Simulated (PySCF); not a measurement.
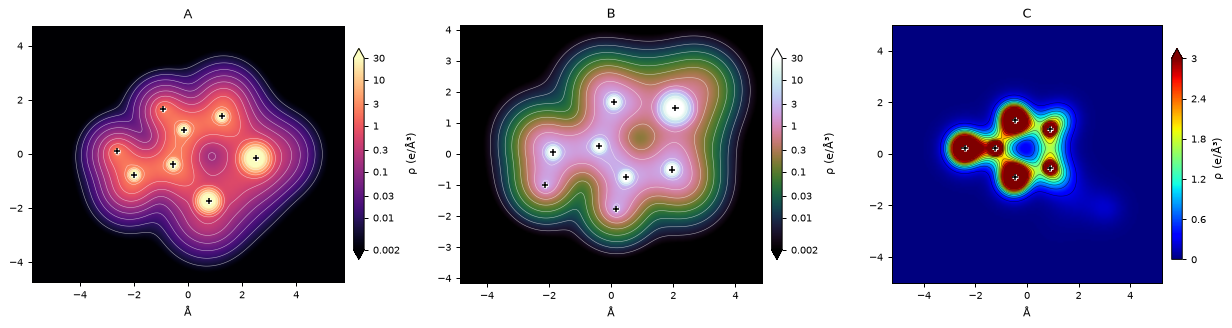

The electron density of 3 systems, each on a plane through atoms (crosses mark nuclei in the plane).

All numbers below come from PySCF 2.14.0, CAM-B3LYP/def2-SVPD, SCF density, gas phase.

System 1: C₃H₅BrGeO₃, the plane of atoms O1, C2 and O8. Geometry: GFN2-xTB.

```csv
atom,x (Å),y (Å),z (Å)
O,-2.4114,2.1129,-0.0402
C,-1.7066,1.1697,0.0733
O,-1.7453,0.2893,1.0820
C,-0.6879,-0.6456,0.9647
C,-0.1680,-0.4192,-0.4580
Ge,1.7977,-0.1420,-0.7729
Br,2.7583,0.4703,1.1874
O,-0.7429,0.8352,-0.8129
H,0.0586,-0.4204,1.7395
H,-1.0814,-1.6514,1.1234
H,-0.5637,-1.1780,-1.1422
H,1.9844,0.9869,-1.7459
H,2.5038,-1.4071,-1.2159
```

System 2: C₄H₉FGeSi, the plane of atoms C2, C1 and H10. Geometry: GFN2-xTB.

```yaml
atoms:
  - { symbol: C, position_ang: [2.2949, -0.6545, 0.1449] }
  - { symbol: C, position_ang: [0.8510, -0.2565, 0.0648] }
  - { symbol: C, position_ang: [-0.1105, -1.1535, -0.1672] }
  - { symbol: C, position_ang: [-1.5747, -0.8707, -0.2767] }
  - { symbol: Ge, position_ang: [-1.9060, 1.0670, 0.1253] }
  - { symbol: F, position_ang: [-2.6456, 1.6909, -1.3825] }
  - { symbol: Si, position_ang: [0.3896, 1.5587, 0.3014] }
  - { symbol: H, position_ang: [2.7161, -0.3516, 1.1027] }
  - { symbol: H, position_ang: [2.8678, -0.1549, -0.6353] }
  - { symbol: H, position_ang: [2.4180, -1.7306, 0.0335] }
  - { symbol: H, position_ang: [0.1631, -2.1982, -0.2973] }
  - { symbol: H, position_ang: [-1.9112, -1.1107, -1.2894] }
  - { symbol: H, position_ang: [-2.1206, -1.5475, 0.3858] }
  - { symbol: H, position_ang: [-3.1398, 1.2426, 1.0165] }
  - { symbol: H, position_ang: [0.7952, 2.0518, 1.6202] }
  - { symbol: H, position_ang: [0.9051, 2.4267, -0.7582] }
```

System 3: C₅H₉ClGe, the plane of atoms C2, C3 and H11. Geometry: GFN2-xTB.

| atom | x (Å) | y (Å) | z (Å) |
| --- | --- | --- | --- |
| C | 2.0784 | 0.0986 | -0.9037 |
| C | 0.6781 | 0.0032 | -0.3848 |
| C | -0.1300 | -1.0183 | -0.6400 |
| C | -1.5257 | -1.0777 | -0.0936 |
| Ge | -1.5849 | 0.5130 | 1.1094 |
| Cl | -1.5369 | -0.0322 | 3.1539 |
| C | 0.1957 | 1.1464 | 0.4696 |
| H | 2.7859 | 0.1454 | -0.0759 |
| H | 2.2021 | 1.0055 | -1.4955 |
| H | 2.3238 | -0.7601 | -1.5237 |
| H | 0.1984 | -1.8481 | -1.2511 |
| H | -2.2557 | -1.0175 | -0.9018 |
| H | -1.6974 | -2.0227 | 0.4236 |
| H | -2.7651 | 1.4700 | 0.9518 |
| H | 0.9023 | 1.3461 | 1.2763 |
| H | 0.1236 | 2.0572 | -0.1260 |

> Which map belongs to which system?

Panel A is system 2, C₄H₉FGeSi: the plane holds C, Ge, Si and H. C–C (1.34 Å): ρ at the midpoint is about 2.3 e/Å³. Panel B is system 3, C₅H₉ClGe: the plane holds C, Ge and H. C–C (1.33 Å): ρ at the midpoint is about 2.3 e/Å³. Panel C is system 1, C₃H₅BrGeO₃: the plane holds O and C. C–O (1.18 Å): ρ is about 3.5 e/Å³ halfway.

Time and hardware: 3 timed runs behind this (TDDFT CAM-B3LYP/def2-SVPD; inputs of 13 to 16 atoms) took 91 s to 1.9 min of wall time each, on one thread of Arm Neoverse V1 or Arm Neoverse V2. The hosts were shared, so the times are rough.
